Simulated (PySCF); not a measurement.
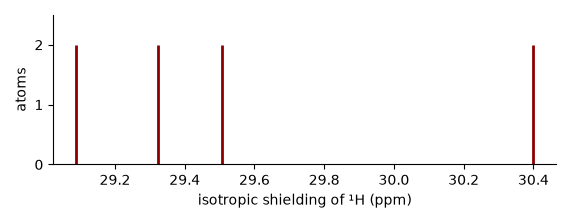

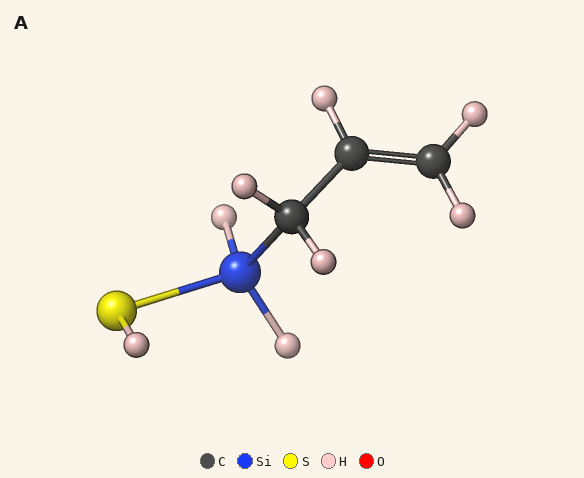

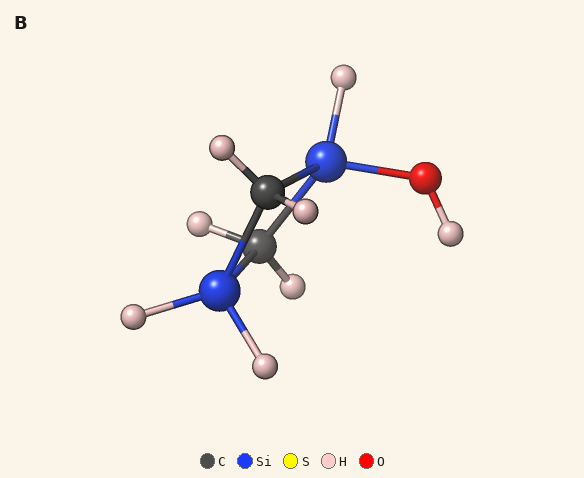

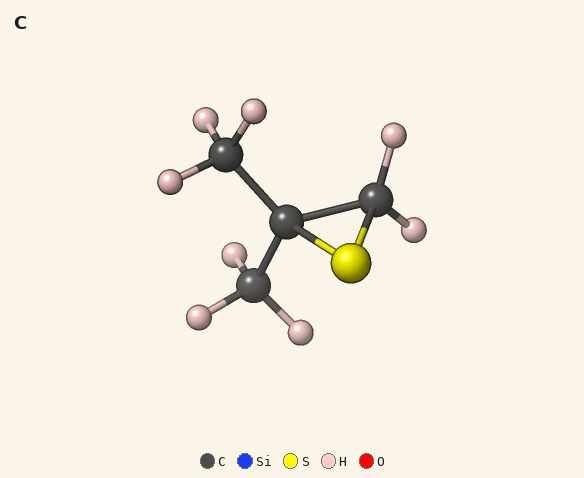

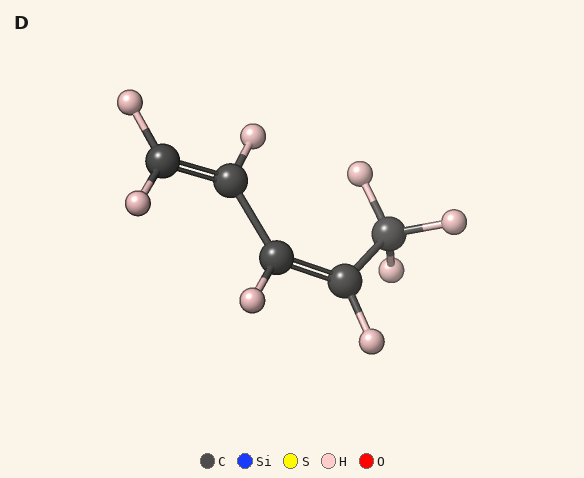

The sticks are computed shieldings of one of the molecules, for one fixed geometry (PBE0-D3(BJ)/def2-SVP) with near-equal lines merged to their mean. Low shielding means a high chemical shift. Method: GIAO PBE0/pcSseg-1 NMR shielding, non-relativistic, gas phase (PySCF 2.14.0).

**Match the spectrum to a structure.**

C, `CC1(C)CS1`. Its 8 H atoms give lines at 29.09 (2 atoms), 29.32 (2 atoms), 29.51 (2 atoms), 30.40 (2 atoms) ppm.

Timing: 4 timed runs behind this (PBE0/pcSseg-1 NMR shielding; inputs of 13 atoms) took 6.5 to 16 s of wall time each, on one thread (processor not recorded).
